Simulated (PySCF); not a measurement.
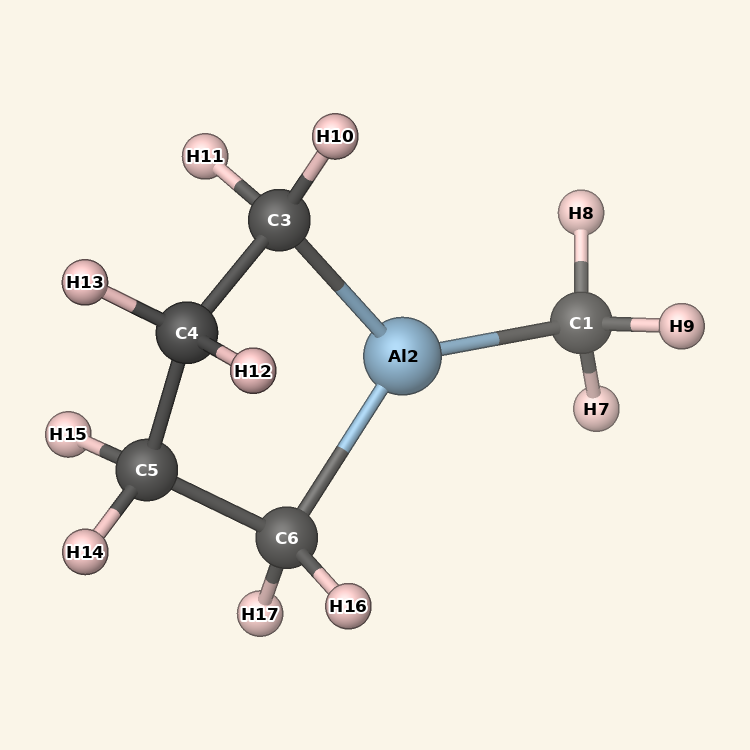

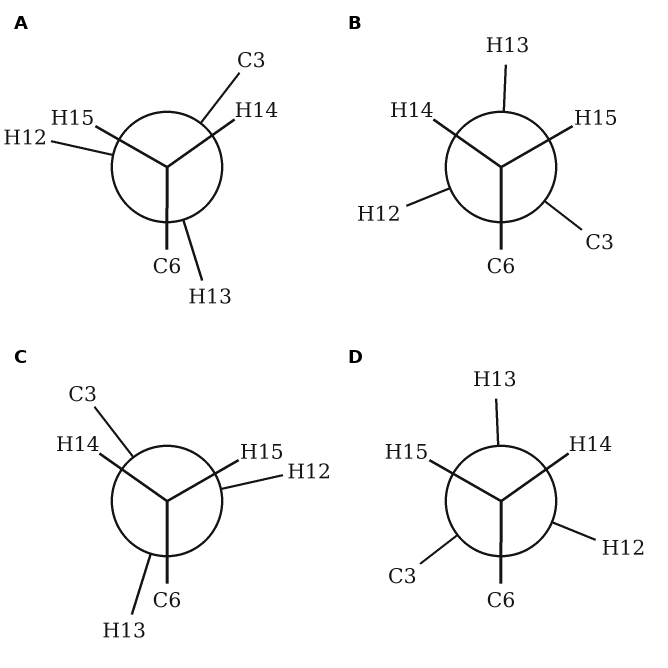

Atoms fade into the background with distance from the viewer. Bonds that would overlap in a projection are set slightly apart. Computed geometry: PBE0-D3(BJ)/def2-SVP optimisation. No frequency run is at hand to confirm it as a minimum.

Which Newman projection shows the view along C5–C4, with C5 in front?

D. The torsion angle C6–C5–C4–C3 is 52°, synclinal (gauche).

Run time: the PBE0-D3(BJ)/def2-SVP geometry optimisation behind this (17 atoms in its input) needed 2.9 min of wall time on one thread of Intel Xeon at 2.5 GHz, with a peak memory of 0.68 GiB. The host was shared, so the time is rough.
